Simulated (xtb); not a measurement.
## Geometry relaxation of CH9B2GeN (part 2 of 4)

The same run, continued: CH9B2GeN; GFN2-xTB (xtb 6.7.1). The geometry comes from this level: GFN2-xTB.

Geometry of the input (Å):
```
B  -1.0372  1.8202  1.2867
Ge -1.2502  0.3632  -0.0831
N  0.2873  -0.6871  -0.2675
B  0.4124  -2.0017  0.1478
C  1.4006  0.0590  -0.8246
H  0.0080  2.1084  1.7168
H  -1.9686  2.4059  1.6716
H  -2.3571  -0.6319  0.1270
H  -1.4810  0.8723  -1.4983
H  1.4388  -2.5617  0.0358
H  -0.5274  -2.5317  0.6092
H  1.1404  0.4463  -1.8157
H  1.6542  0.9147  -0.1889
H  2.2797  -0.5758  -0.9169
```

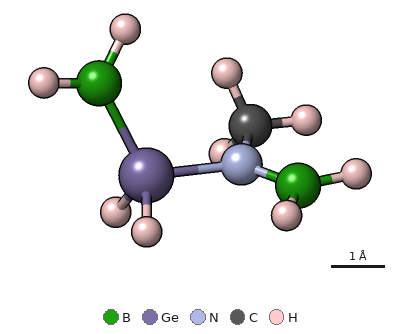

**Figure 1.** The starting structure (ball-and-stick view, seen at a tilt). Sticks mark near contacts.

**The program's output, continued**
```
........................................................................
.............................. CYCLE    5 ..............................
........................................................................

 iter      E             dE          RMSdq      gap      omega  full diag
   1    -14.2005745 -0.142006E+02  0.338E-02    1.81       0.0  T
   2    -14.2005745 -0.242505E-07  0.206E-02    1.81       1.3  T
   3    -14.2005745  0.222186E-07  0.272E-03    1.81       9.8  T
   4    -14.2005745 -0.323709E-07  0.788E-04    1.81      33.9  T
   5    -14.2005745  0.676549E-09  0.420E-04    1.81      63.6  T
     SCC iter.                  ...        0 min,  0.001 sec
     gradient                   ...        0 min,  0.002 sec
 * total energy  :   -14.0485121 Eh     change       -0.2930743E-05 Eh
   gradient norm :     0.0002716 Eh/α   predicted    -0.1315071E-05 ( -55.13%)
   displ. norm   :     0.0896345 α      lambda       -0.4427488E-05
   maximum displ.:     0.0516766 α      in ANC's #7, #1, #2, ...

........................................................................
.............................. CYCLE    6 ..............................
........................................................................

 iter      E             dE          RMSdq      gap      omega  full diag
   1    -14.2005161 -0.142005E+02  0.808E-02    1.81       0.0  T
   2    -14.2005162 -0.706449E-07  0.497E-02    1.82       1.0  T
   3    -14.2005162  0.373964E-07  0.286E-03    1.82       9.3  T
   4    -14.2005162 -0.633546E-07  0.131E-03    1.82      20.4  T
   5    -14.2005162 -0.436374E-08  0.760E-04    1.82      35.2  T
   6    -14.2005162 -0.251106E-08  0.342E-04    1.82      78.2  T
     SCC iter.                  ...        0 min,  0.001 sec
     gradient                   ...        0 min,  0.002 sec
 * total energy  :   -14.0485159 Eh     change       -0.3757096E-05 Eh
   gradient norm :     0.0007297 Eh/α   predicted    -0.2221600E-05 ( -40.87%)
   displ. norm   :     0.1263690 α      lambda       -0.5302614E-05
   maximum displ.:     0.0774734 α      in ANC's #7, #1, #2, ...

........................................................................
.............................. CYCLE    7 ..............................
........................................................................

 iter      E             dE          RMSdq      gap      omega  full diag
   1    -14.2001459 -0.142001E+02  0.968E-02    1.82       0.0  T
   2    -14.2001461 -0.164767E-06  0.598E-02    1.82       1.0  T
   3    -14.2001461  0.195342E-07  0.393E-03    1.82       6.8  T
   4    -14.2001461 -0.604309E-07  0.203E-03    1.82      13.2  T
   5    -14.2001462 -0.137811E-08  0.119E-03    1.82      22.5  T
   6    -14.2001462 -0.416826E-08  0.735E-04    1.82      36.3  T
   7    -14.2001462 -0.239296E-08  0.269E-04    1.82      99.5  T
     SCC iter.                  ...        0 min,  0.002 sec
     gradient                   ...        0 min,  0.002 sec
 * total energy  :   -14.0485156 Eh     change        0.2975068E-06 Eh
   gradient norm :     0.0015434 Eh/α   predicted    -0.2669284E-05 (-997.22%)
   displ. norm   :     0.0429344 α      lambda       -0.6417810E-05
   maximum displ.:     0.0267217 α      in ANC's #7, #1, #6, ...

........................................................................
.............................. CYCLE    8 ..............................
........................................................................

 iter      E             dE          RMSdq      gap      omega  full diag
   1    -14.2006755 -0.142007E+02  0.436E-02    1.82       0.0  T
   2    -14.2006756 -0.141250E-06  0.260E-02    1.81       1.0  T
   3    -14.2006755  0.104673E-06  0.730E-03    1.82       3.7  T
   4    -14.2006757 -0.118013E-06  0.222E-03    1.81      12.1  T
   5    -14.2006757 -0.122339E-07  0.153E-03    1.81      17.5  T
   6    -14.2006757 -0.344811E-08  0.750E-04    1.81      35.6  T
   7    -14.2006757 -0.413589E-09  0.127E-04    1.81     210.0  T
     SCC iter.                  ...        0 min,  0.002 sec
     gradient                   ...        0 min,  0.002 sec
 * total energy  :   -14.0485198 Eh     change       -0.4216805E-05 Eh
   gradient norm :     0.0002179 Eh/α   predicted    -0.3212103E-05 ( -23.83%)
   displ. norm   :     0.0269797 α      lambda       -0.5227838E-06
   maximum displ.:     0.0152435 α      in ANC's #7, #1, #2, ...

........................................................................
.............................. CYCLE    9 ..............................
........................................................................

 iter      E             dE          RMSdq      gap      omega  full diag
   1    -14.2005937 -0.142006E+02  0.244E-02    1.81       0.0  T
   2    -14.2005937 -0.869571E-08  0.150E-02    1.81       1.8  T
   3    -14.2005937  0.870158E-08  0.144E-03    1.81      18.6  T
   4    -14.2005937 -0.104138E-07  0.646E-04    1.81      41.4  T
   5    -14.2005937 -0.164060E-08  0.302E-04    1.81      88.4  T
     SCC iter.                  ...        0 min,  0.001 sec
     gradient                   ...        0 min,  0.002 sec
 * total energy  :   -14.0485202 Eh     change       -0.4282896E-06 Eh
   gradient norm :     0.0001189 Eh/α   predicted    -0.2625539E-06 ( -38.70%)
   displ. norm   :     0.0147631 α      lambda       -0.1455398E-06
   maximum displ.:     0.0087145 α      in ANC's #1, #7, #2, ...

........................................................................
.............................. CYCLE   10 ..............................
........................................................................

 iter      E             dE          RMSdq      gap      omega  full diag
   1    -14.2005965 -0.142006E+02  0.134E-02    1.81       0.0  T
   2    -14.2005965 -0.170826E-08  0.831E-03    1.81       3.2  T
   3    -14.2005965  0.639409E-08  0.106E-03    1.81      25.1  T
   4    -14.2005965 -0.714252E-08  0.265E-04    1.81     100.9  T
   5    -14.2005965 -0.147587E-09  0.219E-04    1.81     122.1  T
     SCC iter.                  ...        0 min,  0.001 sec
     gradient                   ...        0 min,  0.002 sec
 * total energy  :   -14.0485204 Eh     change       -0.1341280E-06 Eh
   gradient norm :     0.0000630 Eh/α   predicted    -0.7407081E-07 ( -44.78%)
   displ. norm   :     0.0071624 α      lambda       -0.5301713E-07
   maximum displ.:     0.0046158 α      in ANC's #1, #2, #7, ...

........................................................................
.............................. CYCLE   11 ..............................
........................................................................

 iter      E             dE          RMSdq      gap      omega  full diag
   1    -14.2006074 -0.142006E+02  0.782E-03    1.81       0.0  T
   2    -14.2006074 -0.108734E-08  0.475E-03    1.81       5.6  T
   3    -14.2006074  0.194887E-08  0.878E-04    1.81      30.4  T
   4    -14.2006074 -0.229606E-08  0.213E-04    1.81     125.3  T
     SCC iter.                  ...        0 min,  0.001 sec
     gradient                   ...        0 min,  0.002 sec
 * total energy  :   -14.0485204 Eh     change       -0.5713204E-07 Eh
   gradient norm :     0.0000368 Eh/α   predicted    -0.2734499E-07 ( -52.14%)
   displ. norm   :     0.0047589 α      lambda       -0.4138841E-07
   maximum displ.:     0.0032061 α      in ANC's #2, #1, #4, ...

   *** GEOMETRY OPTIMIZATION CONVERGED AFTER 11 ITERATIONS ***

------------------------------------------------------------------------
 total energy gain   :        -0.0000158 Eh       -0.0099 kcal/mol
 total RMSD          :         0.0798103 a0        0.0422 Å
 total power (kW/mol):        -0.0037653 (step)   -0.8043 (real)
------------------------------------------------------------------------

 ANCopt (total)                0 d,  0 h,  0 min,  0.051 sec
 optimizer setup                ...        0 min,  0.000 sec (  0.228%)
 model hessian                  ...        0 min,  0.001 sec (  2.673%)
 ANC generation                 ...        0 min,  0.000 sec (  0.371%)
 coordinate transformation      ...        0 min,  0.000 sec (  0.072%)
 single point calculation       ...        0 min,  0.047 sec ( 92.049%)
 optimization log               ...        0 min,  0.000 sec (  0.895%)
 hessian update                 ...        0 min,  0.000 sec (  0.122%)
 rational function              ...        0 min,  0.001 sec (  1.466%)

================
 final structure:
================
14
 xtb: 6.7.1
B           -1.03685261221645        1.81013231465080        1.29661051369406
Ge          -1.24914183366039        0.37044796007969       -0.09126261557967
N            0.28746860183239       -0.68340159492370       -0.26744996828581
B            0.41299193164638       -1.99096952913274        0.16957568374218
C            1.39747703989158        0.05285765013158       -0.84304953116123
H            0.01083231202927        2.09988947404404        1.72009721596976
H           -1.96878334746980        2.38020458065600        1.70308990955648
H           -2.36147384076945       -0.62275960688310        0.10085383554270
H           -1.46655977938732        0.88937532932440       -1.50433146222280
H            1.43930161371506       -2.55263812238190        0.06628812428132
H           -0.52647187572110       -2.51268437794438        0.64165864306637
H            1.15607807768038        0.36801633468059       -1.86409729146779
H            1.61103495245063        0.95500342079395       -0.25850771866774
H            2.29409875997881       -0.56348383309518       -0.86947533846780

 Bond Distances (Angstroems)
 ---------------------------
B1-Ge2=2.0110        B1-H6=1.1666         B1-H7=1.1656         Ge2-B1=2.0110        Ge2-N3=1.8716        Ge2-H8=1.5035
Ge2-H9=1.5210        N3-Ge2=1.8716        N3-B4=1.3844         N3-C5=1.4510         B4-N3=1.3844         B4-H10=1.1745
B4-H11=1.1737        C5-N3=1.4510         C5-H12=1.0955        C5-H13=1.0960        C5-H14=1.0884        H6-B1=1.1666
H7-B1=1.1656         H8-Ge2=1.5035        H9-Ge2=1.5210        H10-B4=1.1745        H11-B4=1.1737        H12-C5=1.0955
H13-C5=1.0960        H14-C5=1.0884
 B  H  Rav=1.1701 sigma=0.0040  Rmin=1.1656  Rmax=1.1745     4
 C  H  Rav=1.0933 sigma=0.0035  Rmin=1.0884  Rmax=1.0960     3
 N  B  Rav=1.3844 sigma=0.0000  Rmin=1.3844  Rmax=1.3844     1
 N  C  Rav=1.4510 sigma=0.0000  Rmin=1.4510  Rmax=1.4510     1
 Ge H  Rav=1.5123 sigma=0.0087  Rmin=1.5035  Rmax=1.5210     2
 Ge B  Rav=2.0110 sigma=0.0000  Rmin=2.0110  Rmax=2.0110     1
 Ge N  Rav=1.8716 sigma=0.0000  Rmin=1.8716  Rmax=1.8716     1

 selected bond angles (degree)
 --------------------
H6-B1-Ge2=121.54               H7-B1-Ge2=120.42               H7-B1-H6=118.03                N3-Ge2-B1=112.42
H8-Ge2-B1=117.57               H8-Ge2-N3=104.33               H9-Ge2-B1=114.33               H9-Ge2-N3=102.83
H9-Ge2-H8=103.79               B4-N3-Ge2=125.21               C5-N3-Ge2=112.31               C5-N3-B4=122.35
H10-B4-N3=120.21               H11-B4-N3=118.31               H11-B4-H10=121.48              H12-C5-N3=110.31
H13-C5-N3=110.80               H13-C5-H12=107.65              H14-C5-N3=110.64               H14-C5-H12=108.77
H14-C5-H13=108.58

 selected dihedral angles (degree)
 ---------------------------------
N3-Ge2-B1-H6= 14.46           N3-Ge2-B1-H7=194.57           H8-Ge2-B1-H6=135.62           H8-Ge2-B1-H7=315.73
H9-Ge2-B1-H6=257.71           H9-Ge2-B1-H7= 77.82           B4-N3-Ge2-B1=107.64           B4-N3-Ge2-H8=339.16
B4-N3-Ge2-H9=231.08           C5-N3-Ge2-B1=291.62           C5-N3-Ge2-H8=163.15           C5-N3-Ge2-H9= 55.06
H10-B4-N3-Ge2=183.35          H10-B4-N3-C5=358.99           H11-B4-N3-Ge2=  3.27          H11-B4-N3-C5=178.91
H12-C5-N3-Ge2=296.49          H12-C5-N3-B4=120.34           H13-C5-N3-Ge2= 55.60          H13-C5-N3-B4=239.45
H14-C5-N3-Ge2=176.08          H14-C5-N3-B4=359.93
           -------------------------------------------------
          |                Final Singlepoint                |
           -------------------------------------------------

          ...................................................
          :                      SETUP                      :
          :.................................................:
          :  # basis functions                  35          :
          :  # atomic orbitals                  34          :
          :  # shells                           20          :
          :  # electrons                        28          :
          :  max. iterations                   250          :
          :  Hamiltonian                  GFN2-xTB          :
          :  restarted?                      false          :
          :  GBSA solvation                  false          :
          :  PC potential                    false          :
          :  electronic temp.          300.0000000     K    :
          :  accuracy                    1.0000000          :
          :  -> integral cutoff          0.2500000E+02      :
          :  -> integral neglect         0.1000000E-07      :
          :  -> SCF convergence          0.1000000E-05 Eh   :
          :  -> wf. convergence          0.1000000E-03 e    :
          :  Broyden damping             0.4000000          :
          :  net charge                          0          :
          :  unpaired electrons                  0          :
          ...................................................

 iter      E             dE          RMSdq      gap      omega  full diag
   1    -14.2006074 -0.142006E+02  0.111E-04    1.81       0.0  T
   2    -14.2006074 -0.150457E-11  0.661E-05    1.81     404.4  T
   3    -14.2006074  0.269829E-11  0.275E-05    1.81     972.4  T

   *** convergence criteria satisfied after 3 iterations ***

         #    Occupation            Energy/Eh            Energy/eV
      -------------------------------------------------------------
         1        2.0000           -0.6359205             -17.3043
       ...           ...                  ...                  ...
         8        2.0000           -0.4647692             -12.6470
         9        2.0000           -0.4494588             -12.2304
        10        2.0000           -0.4334360             -11.7944
        11        2.0000           -0.4227534             -11.5037
        12        2.0000           -0.4124366             -11.2230
        13        2.0000           -0.3900431             -10.6136
        14        2.0000           -0.3767068             -10.2507 (HOMO)
        15                         -0.3100601              -8.4372 (LUMO)
        16                         -0.1710147              -4.6535
        17                         -0.1310233              -3.5653
        18                         -0.0621776              -1.6919
        19                         -0.0360773              -0.9817
       ...                                ...                  ...
        34                          1.1275448              30.6821
      -------------------------------------------------------------
                  HL-Gap            0.0666468 Eh            1.8136 eV
             Fermi-level           -0.3433834 Eh           -9.3439 eV

 SCC (total)                   0 d,  0 h,  0 min,  0.004 sec
 SCC setup                      ...        0 min,  0.000 sec (  1.200%)
 Dispersion                     ...        0 min,  0.000 sec (  1.141%)
 classical contributions        ...        0 min,  0.000 sec (  0.330%)
 integral evaluation            ...        0 min,  0.001 sec ( 21.573%)
 iterations                     ...        0 min,  0.001 sec ( 24.490%)
 molecular gradient             ...        0 min,  0.002 sec ( 49.867%)
 printout                       ...        0 min,  0.000 sec (  1.172%)

         :::::::::::::::::::::::::::::::::::::::::::::::::::::
         ::                     SUMMARY                     ::
         :::::::::::::::::::::::::::::::::::::::::::::::::::::
         :: total energy             -14.048520410032 Eh    ::
         :: gradient norm              0.000036931025 Eh/a0 ::
         :: HOMO-LUMO gap              1.813551120375 eV    ::
         ::.................................................::
         :: SCC energy               -14.200586744441 Eh    ::
         :: -> isotropic ES            0.044098742826 Eh    ::
         :: -> anisotropic ES          0.007783237798 Eh    ::
         :: -> anisotropic XC          0.004519224151 Eh    ::
         :: -> dispersion             -0.008509207854 Eh    ::
         :: repulsion energy           0.152066334409 Eh    ::
         :: add. restraining           0.000000000000 Eh    ::
         :: total charge               0.000000000000 e     ::
         :::::::::::::::::::::::::::::::::::::::::::::::::::::
```

Time and hardware: the xtb run behind this (14 atoms in its input) needed 0.48 s (wall time) on one thread of Intel Xeon Platinum 8488C (Sapphire Rapids). Launch command: `xtb struc.xyz --ohess vtight -c 0 --uhf 0 | tee run.log`. The host was shared with other jobs, which can slow a run.
